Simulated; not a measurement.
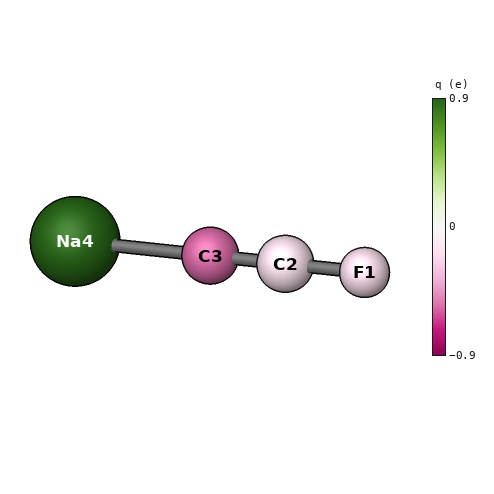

Atoms are coloured by their Mulliken charges. The computed structure is the end point of a PBE0-D4/def2-TZVP optimisation. No frequency run is at hand to confirm it as a minimum. Properties computed with RKS PBE0-D4/def2-TZVP.

Give the Mulliken charges atom by atom.

```json
{"atom": "F1", "value (e)": "−0.17"}
{"atom": "C2", "value (e)": "−0.15"}
{"atom": "C3", "value (e)": "−0.56"}
{"atom": "Na4", "value (e)": "0.88"}
```

Mulliken values depend strongly on the basis set and can even reverse the polarity of a bond.

Time and hardware: the PBE0-D4/def2-TZVP run behind this (4 atoms in its input) took 13 s of wall time on 2 threads of Arm Neoverse V1. The host was shared, so the time is rough. The program was a development build.
